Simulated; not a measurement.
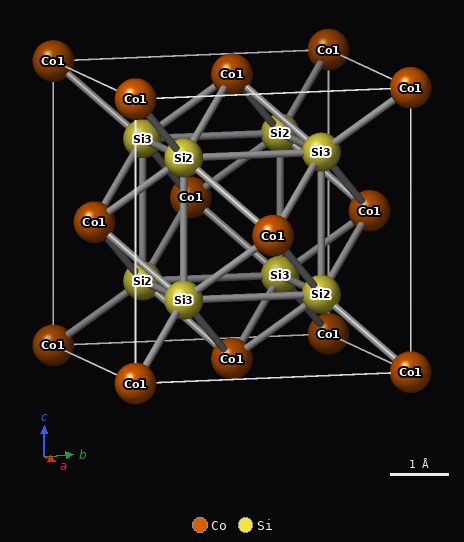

Fig. 1: The structure as given in the input (ball-and-stick view of the cell 4 times as large as that of the calculation, set on its symmetry axes, seen slightly off an axis; atoms are numbered from 1 in the order of the input). An atom can appear more than once, as a periodic image.

# Run report: CoSi₂, single-point calculation

- system: CoSi₂ (Fm-3m, 3 atoms in the cell)
- method: DFT, PBE, PAW with the program's default frozen-core files, scalar-relativistic, no spin polarisation

Its volume is 0.80 times that of the source entry. It belongs to a series of runs on one base structure; here: volume scaled by 0.8, to set the pressure. Figures and captions count atoms from 1; the log counts them from 0 in places.

Input:
```yaml
crystal:
  lattice:
    - [0.0, 2.4878441104, 2.4878441104]
    - [2.4878441104, 0.0, 2.4878441104]
    - [2.4878441104, 2.4878441104, 0.0]
  atoms:
    - { symbol: Co, position: [0.0, 0.0, 0.0] }
    - { symbol: Si, position: [0.25, 0.25, 0.25] }
    - { symbol: Si, position: [0.75, 0.75, 0.75] }
kpoints:
  mp_grid: { grid: [11, 11, 11] }
scf:
  occupations: { method: fermi_dirac, width: 0.1 }
hamiltonian:
  xc: pbe
  pseudopotentials: { kind: paw }
output:
  forces: true
  stress: true
  eigenvalues: true
```

Launch command:
```bash
dft run input.yaml --threads 2 --pin off --max-ram 5120MiB --backend cpu --events-out ev --progress --plain --runs-dir out
```

Log:
```
Engine: dft, x86_64-unknown-linux-gnu
Pseudopotentials: kind: paw
Pseudopotential: Co, paw, valence charge 17, recommended cutoff 420 eV (normal), Co.paw
Pseudopotential: Si, paw, valence charge 4, recommended cutoff 420 eV (normal), Si.paw
Functional definition: PBE
  parameter kappa = 0.804
  parameter beta = 0.06672455060314922
  exchange = pbe_x(kappa = kappa, mu = beta*pi^2/3)
  correlation = pbe_c(beta = beta)
Crystal: 3 atoms, lattice volume = 30.796 Å³
Basis set: ecut = 420 eV, 609 PW (Γ), exchange–correlation on 48×48×48 points (8 copies of the dense FFT grid, shifted against one another)
Bands: 17, of which v1, the nominal top of the filled ones, is band 13 counted from 1 (12 counted from 0)
Symmetry: 48 space group operations
Space group: Fm-3m (ITA 225), of the structure as read, at distance tolerance 3.1e-5 Å
k-points: 56 of 1331
Non-local potential: Co, projectors of the file, l = 0: 3, l = 1: 2, l = 2: 3, l = 3: 1
Non-local potential: Si, projectors of the file, l = 0: 2, l = 1: 2, l = 2: 2
PAW form: soft (Blöchl's): semilocal exchange-correlation on the pseudo side does not see the compensation charge
PAW one-centre angular grid: Co, 590 points (default); XC on 64 Gauss nodes
PAW one-centre angular grid: Si, 110 points (default); XC on 64 Gauss nodes
Initial density: superposition of atomic densities (neutral atoms: chi_scale 0, normalization atom), corrected by the library's trained network
Initial wavefunctions: pseudopotential atomic-orbital guess
Functional: x = pbe(κ = 0.804, μ = 0.2195149727645171), c = pbe(β = 0.06672455060314922)
SCF iter   1: F=—  HF=-6397.906661 eV  |F-HF|=—  |Δ(HF+E_count)|=         —  Δρ=6.10e-3  dr2=1.26e-2  ethr=1.77e-3  ⟨swp⟩=5.1  Hψ=4890  notcnv=0
preconditioner: auto → Kerker (q_TF=auto, 2.635 Å⁻¹)  [metal: Δε(μ)=0.117 eV  Ē_g=9.860 eV  σ=0.100 eV  W_gap=0.27  n_scr=14 (ndim 8)  ℏωp=27.6 eV  f_vac=0.000  D(μ)=0.72/eV (n_scr^D=0)]
SCF iter   2: F=—  HF=-6397.904425 eV  |F-HF|=—  |Δ(HF+E_count)|=   2.24e-3  Δρ=3.64e-3  dr2=5.04e-3  ethr=5.03e-5  ⟨swp⟩=1.1  Hψ=1404  notcnv=0
SCF iter   3: F=—  HF=-6397.903316 eV  |F-HF|=—  |Δ(HF+E_count)|=   1.11e-3  Δρ=1.47e-3  dr2=3.62e-4  ethr=2.02e-5  ⟨swp⟩=2.2  Hψ=1399  notcnv=0
SCF iter   4: F=—  HF=-6397.903343 eV  |F-HF|=—  |Δ(HF+E_count)|=   2.76e-5  Δρ=1.53e-3  dr2=4.42e-4  ethr=1.45e-6  ⟨swp⟩=2.0  Hψ=1629  notcnv=0
SCF iter   5: F=—  HF=-6397.903309 eV  |F-HF|=—  |Δ(HF+E_count)|=   3.44e-5  Δρ=1.82e-4  dr2=7.81e-6  ethr=1.45e-6  ⟨swp⟩=2.1  Hψ=1144  notcnv=0
SCF iter   6: F=—  HF=-6397.903311 eV  |F-HF|=—  |Δ(HF+E_count)|=   2.37e-6  Δρ=1.83e-4  dr2=6.92e-6  ethr=3.12e-8  ⟨swp⟩=2.3  Hψ=1633  notcnv=0
SCF iter   7: F=-6397.903311 eV  HF=-6397.903311 eV  |F-HF|=1.01e-9  |Δ(HF+E_count)|=   3.60e-8  Δρ=1.03e-5  dr2=3.17e-8  ethr=4.00e-10  ⟨swp⟩=4.1  Hψ=4247  notcnv=0
SCF 1 converged in 7 iterations: F = -6397.903311 eV  dr2 = 3.17e-8
  greatest PAW one-centre occupation: 1.000 electrons in one spin orbital (limit 2), on the Co atom at site 0 (counted from 0), in its partial waves of l = 1
```

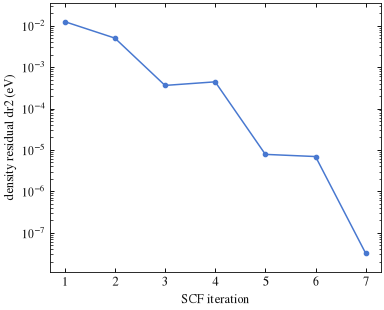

Fig. 2: Convergence of the self-consistent field: density residual dr2 against the SCF iteration. The residual falls almost steadily, with no more than small rises.

```
SCF converged after 7 iterations
Free energy (F): -6397.903311 eV
Harris-Foulkes:  -6397.903311 eV  (|F-HF|=1.01e-9)
Internal energy: -6397.878535 eV  (E = F + TS)
E sigma→0 (E₀):  -6397.890923 eV
Entropy (-TS):   -0.024776 eV (-8.259 meV/atom)
Fermi energy:    16.836917 eV
--- Per-component energies (eV) ---
  E_band       = -202.842662
  E_kinetic    = 568.670220
  E_local      = -3841.139170  (includes V_loc(G=0)·N_el)
  E_nonlocal   = 507.254926
  E_hartree    = 1690.631072
  E_xc         = -281.552135
  E_vxc        = -315.111726  (∫ρ·V_xc dr)
  E_paw        = -2546.045826  (= ΣΔE_a)
  E_vpaw       = -503.774001  (= ΣTr[D̂ρ^β])
  E_aug_tail   = 0.000020  (compensation charges beyond the density's cutoff)
  E_ewald      = -2495.697642
  E_smearing   = -0.024776  (= −TS)
  E_closure    = -0.000000  (closes the sum)
  Σ components = -6397.903311   (vs F -6397.903311, Δ=0.00e0)
--- Forces (eV/Å), atoms counted from 1 ---
  atom   1  Co    -0.00000000     0.00000000    -0.00000000
  atom   2  Si     0.00000000     0.00000000    -0.00000000
  atom   3  Si     0.00000000    -0.00000000     0.00000000
  max |Σ_I F_I| component: 4.63e-17 eV/Å
--- Stress (GPa, compression-positive) ---
       65.505082       0.000000       0.000000
       -0.000000      65.505082      -0.000000
        0.000000       0.000000      65.505082
  P = ⅓ Tr σ = 65.5051 GPa (655.051 kbar)
--- Band table (eV; the first three rows and the last of 56) ---
  k-point 0: bands = ["-78.3199", "-41.6872", "-41.6872", "-41.6872", "1.8620", "11.6337", "11.6337", "11.6337", "14.0429", "14.0429", "20.0516", "20.2585", "20.2585", "20.2585", "21.2333", "21.2333", "21.2333"]
  k-point 1: bands = ["-78.3199", "-41.6878", "-41.6873", "-41.6873", "2.0107", "11.3893", "11.6873", "11.6873", "13.9957", "13.9957", "18.5736", "19.7436", "19.7436", "20.2484", "21.8787", "21.8787", "22.7153"]
  k-point 2: bands = ["-78.3198", "-41.6893", "-41.6875", "-41.6875", "2.4529", "10.6862", "11.8265", "11.8265", "13.9073", "13.9073", "16.7510", "18.9169", "18.9169", "20.5790", "21.9915", "21.9915", "22.8420"]
  k-point 55: bands = ["-78.3198", "-41.6924", "-41.6919", "-41.6896", "7.7421", "7.7709", "9.3152", "10.2230", "13.6547", "13.7917", "14.2835", "14.8153", "15.8723", "20.8703", "21.8991", "23.0404", "24.5504"]
```

Key numbers:

- outcome: converged
- space group (tolerance 0.01 Å): Fm-3m (225)
- electrons treated: 25
- free energy: −6397.9033 eV
- Fermi energy: 16.837 eV
- pressure: 65.51 GPa
- largest force (length of the vector): under 0.001 eV/Å
- hardware: 2 threads of Intel Xeon @ 2.50GHz (Skylake/Cascade Lake), 189 GiB of memory available, shared host
- wall time: 2.1 s (CPU time 3.6 s)
- peak memory: 0.34 GiB

Notes:

The run has no spin polarisation, so a magnetic state may lie lower. The cell is under a pressure of 66 GPa at this level, so it is not at its equilibrium volume.
